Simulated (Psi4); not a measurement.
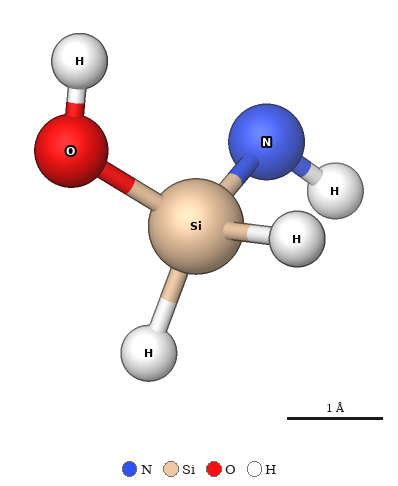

Figure 1. The input geometry (ball-and-stick view, seen at a tilt). Bond lengths as drawn: H–N 1.02 Å, H–O 0.96 Å, H–Si 1.48 to 1.49 Å, N–Si 1.74 Å and O–Si 1.64 Å.

## Property calculation, with input and output: SiNH$_{4}$O (part 1 of 2)

- system: SiNH$_{4}$O, multiplicity 2
- method: TPSSh/jun-cc-pVTZ, UKS, sfX2C (Psi4 1.11)

The geometry comes from this level: PBE0-D4/def2-TZVP.

The input (job.inp):
```
memory 1600 MB

molecule molecule1 {
  0 2
  N     -2.30489895    -0.68521469     1.25988041
  Si     0.22034207     0.40081091    -0.54802058
  O      2.64278199    -1.50252124    -0.27760077
  H     -3.97031459     0.23716063     0.93787108
  H     -0.34827652     0.49699797    -3.29209188
  H      0.78348045     2.98047604     0.44635331
  H      3.09272578    -2.05602202     1.38743692
  units au
}

set {
  basis jun-cc-pVTZ
  reference uks
  scf_type disk_df
  relativistic x2c
}

energy_value, wavefunction = energy('tpssh', return_wfn=True)
oeprop(wavefunction, 'QUADRUPOLE', 'MULTIPOLE(3)', 'MAYER_INDICES', 'WIBERG_LOWDIN_INDICES')
print_variables()
```

Command:
```bash
psi4 -n 1 job.inp job.out
```

The program's output:
```
Psi4 1.11 release

Relativistic analytic gradients are not implemented yet, re-routing to finite differences.

   => Loading Basis Set <=

    Name: JUN-CC-PVTZ
    Role: ORBITAL
    Keyword: BASIS

         ---------------------------------------------------------
                                   SCF
                              UKS Reference
                        1 Threads,   1525 MiB Core
         ---------------------------------------------------------

  ==> Geometry <==

    Molecular point group: c1
    Full point group: C1

    Geometry (in Bohr), charge = 0, multiplicity = 2:

       Center              X                  Y                   Z               Mass
    ------------   -----------------  -----------------  -----------------  -----------------
         N           -2.558325949127    -0.350687543582     1.302689609793    14.003074004430
         SI          -0.033084929127     0.735338056418    -0.505211380207    27.976926534650
         O            2.389354990873    -1.167994093582    -0.234791570207    15.994914619570
         H           -4.223741589127     0.571687776418     0.980680279793     1.007825032230
         H           -0.601703519127     0.831525116418    -3.249282680207     1.007825032230
         H            0.530053450873     3.315003186418     0.489162509793     1.007825032230
         H            2.839298780873    -1.721494873582     1.430246119793     1.007825032230

  Running in c1 symmetry.

  Rotational constants: A =      0.77567  B =      0.24717  C =      0.20253 [cm^-1]
  Rotational constants: A =  23254.07605  B =   7409.86462  C =   6071.62181 [MHz]
  Nuclear repulsion =  110.722823481885754

  Charge       = 0
  Multiplicity = 2
  Electrons    = 33
  Nalpha       = 17
  Nbeta        = 16

  ==> Algorithm <==

  SCF Algorithm Type is DISK_DF.
  DIIS enabled.
  MOM disabled.
  Fractional occupation disabled.
  Guess Type is SAD.
  Energy threshold   = 1.00e-06
  Density threshold  = 1.00e-06
  Integral threshold = 1.00e-12

  ==> Primary Basis <==

  Basis Set: JUN-CC-PVTZ
    Blend: JUN-CC-PVTZ
    Number of shells: 65
    Number of basis functions: 177
    Number of Cartesian functions: 199
    Spherical Harmonics?: true
    Max angular momentum: 3

  ==> DFT Potential <==

   => LibXC <=

    Version 7.1.2

   => Composite Functional: TPSSH <=

    TPSSh Hyb-GGA Exchange-Correlation Functional

    Deriv               =              1
    GGA                 =           TRUE
    Meta                =           TRUE

    Exchange Hybrid     =           TRUE
    MP2 Hybrid          =          FALSE

   => Exchange Functionals <=

    0.9000   Tao, Perdew, Staroverov & Scuseria

   => Exact (HF) Exchange <=

    0.1000               HF

   => Correlation Functionals <=

    1.0000   Tao, Perdew, Staroverov & Scuseria

   => LibXC Density Thresholds  <==

    XC_HYB_MGGA_XC_TPSSH:  1.00E-15

   => Molecular Quadrature <=

    Radial Scheme          =       TREUTLER
    Pruning Scheme         =           NONE
    Nuclear Scheme         =       TREUTLER

    Blocking Scheme        =         OCTREE
    BS radius alpha        =              1
    Pruning alpha          =              1
    Radial Points          =             75
    Spherical Points       =            302
    Total Points           =         153740
    Total Blocks           =           1198
    Max Points             =            256
    Max Functions          =            177
    Weights Tolerance      =       1.00E-15

   => Loading Basis Set <=

    Name: (JUN-CC-PVTZ AUX)
    Role: JKFIT
    Keyword: DF_BASIS_SCF

   => Loading Basis Set <=

    Name: (JUN-CC-PVTZ AUX)
    Role: DECON
    Keyword: BASIS_RELATIVISTIC

  ==> Integral Setup <==

  ==> DiskDFJK: Density-Fitted J/K Matrices <==

    J tasked:                  Yes
    K tasked:                  Yes
    wK tasked:                  No
    Integrals threads:           1
    Memory [MiB]:               57
    Algorithm:                Disk
    Integral Cache:           NONE
    Schwarz Cutoff:          1E-12
    Fitting Condition:       1E-10

   => Auxiliary Basis Set <=

  Basis Set: (JUN-CC-PVTZ AUX)
    Blend: JUN-CC-PVTZ-JKFIT
    Number of shells: 139
    Number of basis functions: 447
    Number of Cartesian functions: 537
    Spherical Harmonics?: true
    Max angular momentum: 4

  Cached 50.0% of DFT collocation blocks in 0.808 [GiB].

 OEINTS: Using relativistic (X2C) overlap, kinetic, and potential integrals.
         ------------------------------------------------------------
         Spin-Free X2C Integrals at the One-Electron Level (SFX2C-1e)
         ------------------------------------------------------------

  ==> X2C Options <==

    Computational Basis: JUN-CC-PVTZ
    X2C Basis: (JUN-CC-PVTZ AUX)
    The X2C Hamiltonian will be computed in the X2C Basis

    Comparing only 177 out of 234 elements of H_Dirac

    The 1-norm of |H_X2C - H_Dirac| is: 44.022836229494

    WARNING: The X2C and Dirac Hamiltonians have substatially different eigenvalues!
             This is probably caused by the recontraction of the basis set.

  Minimum eigenvalue in the overlap matrix is 4.5082913870E-04.
  Reciprocal condition number of the overlap matrix is 5.7497409236E-05.
    Using symmetric orthogonalization.

  ==> Pre-Iterations <==

  SCF Guess: Superposition of Atomic Densities via on-the-fly atomic UHF (no occupation information).

   -------------------------
    Irrep   Nso     Nmo
   -------------------------
     A        177     177
   -------------------------
    Total     177     177
   -------------------------

  ==> Iterations <==

                           Total Energy        Delta E     RMS |[F,P]|

   @DF-UKS iter SAD:  -421.91315441476547   -4.21913e+02   0.00000e+00
   @DF-UKS iter   1:  -422.10717244829613   -1.94018e-01   6.01800e-03 ADIIS/DIIS
   @DF-UKS iter   2:  -420.40812442389910    1.69905e+00   1.10640e-02 ADIIS/DIIS
   @DF-UKS iter   3:  -422.55173853426254   -2.14361e+00   9.22123e-04 ADIIS/DIIS
   @DF-UKS iter   4:  -422.55715943047073   -5.42090e-03   9.77247e-04 ADIIS/DIIS
   @DF-UKS iter   5:  -422.57068358658455   -1.35242e-02   2.87089e-04 ADIIS/DIIS
   @DF-UKS iter   6:  -422.57166540067328   -9.81814e-04   8.28396e-05 DIIS
   @DF-UKS iter   7:  -422.57180629282453   -1.40892e-04   2.29208e-05 DIIS
   @DF-UKS iter   8:  -422.57181812667233   -1.18338e-05   6.65078e-06 DIIS
   @DF-UKS iter   9:  -422.57181934168125   -1.21501e-06   2.07694e-06 DIIS
   @DF-UKS iter  10:  -422.57181956384733   -2.22166e-07   8.61871e-07 DIIS
  Energy and wave function converged.

  ==> Post-Iterations <==

   Electrons on quadrature grid:
      Nalpha   =   17.0000014076 ; deviation = 1.408e-06
      Nbeta    =   15.9999996073 ; deviation = -3.927e-07
      Ntotal   =   33.0000010149 ; deviation = 1.015e-06

   @Spin Contamination Metric:   4.368943984E-03
   @S^2 Expected:                7.500000000E-01
   @S^2 Observed:                7.543689440E-01
   @S   Expected:                5.000000000E-01
   @S   Observed:                5.000000000E-01

    Orbital Energies [Eh]
    ---------------------

    Alpha Occupied:

       1A    -66.204590     2A    -19.074671     3A    -14.282263
       4A     -5.266668     5A     -3.592032     6A     -3.591565
       7A     -3.590567     8A     -0.995071     9A     -0.827377
      10A     -0.552627    11A     -0.469039    12A     -0.418306
      13A     -0.382484    14A     -0.349201    15A     -0.317457
      16A     -0.291040    17A     -0.288042

    Alpha Virtual:

      18A     -0.011884    19A     -0.006610    20A      0.015286
      21A      0.025690    22A      0.040947    23A      0.057546
      24A      0.072991    25A      0.074690    26A      0.085867
      27A      0.096131    28A      0.106618    29A      0.124083
      30A      0.130494    31A      0.133102    32A      0.148990
      33A      0.167835    34A      0.179112    35A      0.182902
      36A      0.189519    37A      0.204564    38A      0.216465
      39A      0.235400    40A      0.255962    41A      0.283436
      42A      0.331406    43A      0.337559    44A      0.358981
      45A      0.364948    46A      0.368941    47A      0.384428
      48A      0.425683    49A      0.440161    50A      0.456095
      51A      0.486357    52A      0.494750    53A      0.544977
      54A      0.565380    55A      0.575941    56A      0.604392
      57A      0.620291    58A      0.636723    59A      0.652775
      60A      0.668481    61A      0.695649    62A      0.731213
      63A      0.738095    64A      0.763249    65A      0.770308
      66A      0.817710    67A      0.855673    68A      0.912974
      69A      0.946690    70A      0.960442    71A      0.974238
      72A      1.016587    73A      1.033827    74A      1.044647
      75A      1.083835    76A      1.099126    77A      1.119430
      78A      1.143265    79A      1.154449    80A      1.164826
      81A      1.228370    82A      1.251413    83A      1.288997
      84A      1.297162    85A      1.332203    86A      1.349391
      87A      1.372277    88A      1.387898    89A      1.406824
      90A      1.446701    91A      1.484391    92A      1.533546
      93A      1.562498    94A      1.587101    95A      1.618759
      96A      1.657993    97A      1.720477    98A      1.765793
      99A      1.839682   100A      1.926197   101A      2.004941
     102A      2.027632   103A      2.123597   104A      2.243628
     105A      2.347468   106A      2.469494   107A      2.584946
     108A      2.894707   109A      2.940645   110A      2.988996
     111A      3.027223   112A      3.058125   113A      3.130933
     114A      3.201945   115A      3.252907   116A      3.315830
     117A      3.322250   118A      3.355348   119A      3.379353
     120A      3.404740   121A      3.466607   122A      3.498864
     123A      3.562875   124A      3.621953   125A      3.680477
     126A      3.704541   127A      3.737615   128A      3.764516
     129A      3.791845   130A      3.827868   131A      3.848508
     132A      3.891543   133A      3.928414   134A      3.951039
     135A      3.979532   136A      3.995157   137A      4.044143
     138A      4.094401   139A      4.105814   140A      4.112372
     141A      4.148746   142A      4.166914   143A      4.211698
     144A      4.267000   145A      4.316230   146A      4.360787
     147A      4.374781   148A      4.394578   149A      4.431031
     150A      4.506045   151A      4.566182   152A      4.658690
     153A      4.739939   154A      4.804452   155A      4.820551
     156A      4.919391   157A      5.086461   158A      5.215739
     159A      5.361200   160A      5.386506   161A      5.544577
     162A      5.578793   163A      5.607264   164A      5.646342
     165A      5.723134   166A      6.027456   167A      6.300863
     168A      6.574899   169A      6.625512   170A      6.670975
     171A      6.706099   172A      6.762516   173A      6.828884
     174A      7.204690   175A      7.538928   176A     10.303270
     177A     11.919097

    Beta Occupied:

       1A    -66.204836     2A    -19.074819     3A    -14.263253
       4A     -5.266921     5A     -3.592285     6A     -3.591891
       7A     -3.590918     8A     -0.995221     9A     -0.777800
      10A     -0.550331    11A     -0.462856    12A     -0.407823
      13A     -0.373026    14A     -0.341384    15A     -0.305335
      16A     -0.270797

    Beta Virtual:

      17A     -0.148785    18A     -0.010895    19A     -0.002964
      20A      0.016519    21A      0.027377    22A      0.042199
      23A      0.058850    24A      0.075541    25A      0.078127
      26A      0.088383    27A      0.109653    28A      0.112942
      29A      0.126918    30A      0.133600    31A      0.135129
      32A      0.151932    33A      0.169870    34A      0.181130
      35A      0.189114    36A      0.194075    37A      0.208343
      38A      0.219136    39A      0.240335    40A      0.259109
      41A      0.285115    42A      0.333891    43A      0.343558
      44A      0.363722    45A      0.369057    46A      0.375568
      47A      0.389880    48A      0.427938    49A      0.448941
      50A      0.464698    51A      0.494401    52A      0.509744
      53A      0.548603    54A      0.570657    55A      0.580783
      56A      0.607409    57A      0.628143    58A      0.639586
      59A      0.660028    60A      0.679442    61A      0.713108
      62A      0.735149    63A      0.759634    64A      0.767029
      65A      0.778513    66A      0.825915    67A      0.862055
      68A      0.917599    69A      0.952212    70A      0.967509
      71A      0.985814    72A      1.020602    73A      1.041005
      74A      1.053484    75A      1.088257    76A      1.101378
      77A      1.125535    78A      1.147700    79A      1.162341
      80A      1.172100    81A      1.238824    82A      1.258854
      83A      1.306466    84A      1.320723    85A      1.340376
      86A      1.354229    87A      1.376430    88A      1.392289
      89A      1.414378    90A      1.451235    91A      1.493685
      92A      1.546579    93A      1.573143    94A      1.600836
      95A      1.643385    96A      1.677780    97A      1.738474
      98A      1.773057    99A      1.850584   100A      1.942900
     101A      2.009617   102A      2.029235   103A      2.125470
     104A      2.247761   105A      2.347872   106A      2.476385
     107A      2.592931   108A      2.918621   109A      2.951359
     110A      3.024079   111A      3.059041   112A      3.078980
     113A      3.140845   114A      3.218278   115A      3.269541
     116A      3.324202   117A      3.338247   118A      3.373862
     119A      3.386970   120A      3.413337   121A      3.474985
     122A      3.513839   123A      3.618914   124A      3.641933
     125A      3.694119   126A      3.717663   127A      3.764006
     128A      3.784987   129A      3.806780   130A      3.846822
     131A      3.865421   132A      3.905194   133A      3.933677
     134A      3.954275   135A      3.988908   136A      4.005805
     137A      4.075338   138A      4.105258   139A      4.124821
     140A      4.138067   141A      4.162807   142A      4.183328
     143A      4.216737   144A      4.293780   145A      4.339825
     146A      4.371165   147A      4.404766   148A      4.432154
     149A      4.466934   150A      4.538601   151A      4.590191
     152A      4.664066   153A      4.815600   154A      4.823271
     155A      4.887990   156A      5.000505   157A      5.137877
     158A      5.225934   159A      5.362700   160A      5.388172
     161A      5.545055   162A      5.585065   163A      5.667094
     164A      5.692155   165A      5.784083   166A      6.084402
     167A      6.310765   168A      6.574661   169A      6.625337
     170A      6.670842   171A      6.706489   172A      6.762608
     173A      6.829072   174A      7.204786   175A      7.539037
     176A     10.360438   177A     11.919098

    Final Occupation by Irrep:
              A
    DOCC [    16 ]
    SOCC [     1 ]
    NA   [    17 ]
    NB   [    16 ]

  @DF-UKS Final Energy:  -422.57181956384733

   => Energetics <=
```

The Psi4 run behind this (7 atoms in its input) took 2.6 min of wall time on one thread of AMD EPYC 7571. The host was shared, so the time is rough.
